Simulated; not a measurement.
# Atoms in PbF₂

PbF₂, orthorhombic, space group Cmcm (No. 63), with a = 7.723 Å, b = 7.701 Å and c = 7.883 Å. The picture shows the structure after relaxing cell and atoms with PBEsol.

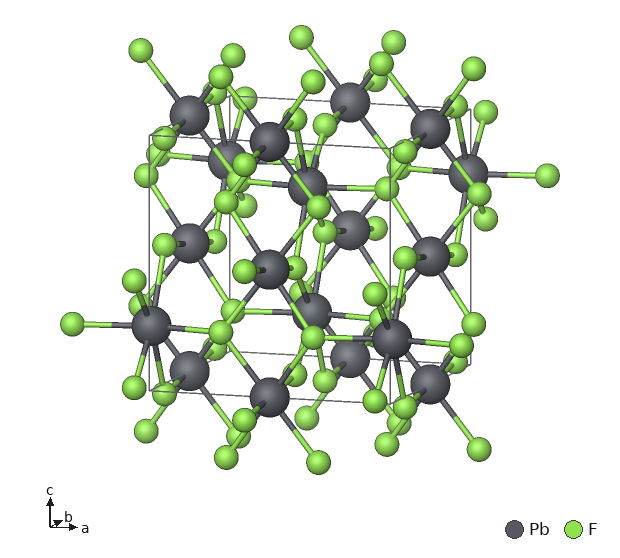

The frame is the conventional cell. Atoms beyond the cell are drawn where they complete the neighbours of those inside.

Of the 8 Pb atoms in the cell, 4 have six F neighbours, four at 2.33–2.43 Å and two at 2.61 Å. The other 4 have six F neighbours, 2.43–2.48 Å away, at the corners of a distorted octahedron. Each F is bound to three Pb. The bonds link all atoms into one three-dimensional net.

The conventional cell holds 8 formula units in 468.9 Å³, which makes a density of 6.95 g/cm³. This arrangement was built for the calculation; it isn't taken from a measured crystal.

Run time: 37 s on 8 threads of Arm Neoverse V2, shared host (cell relaxation, PBEsol, PbF2, 12 atoms, k-mesh 4×4×4, cutoff 420 eV).
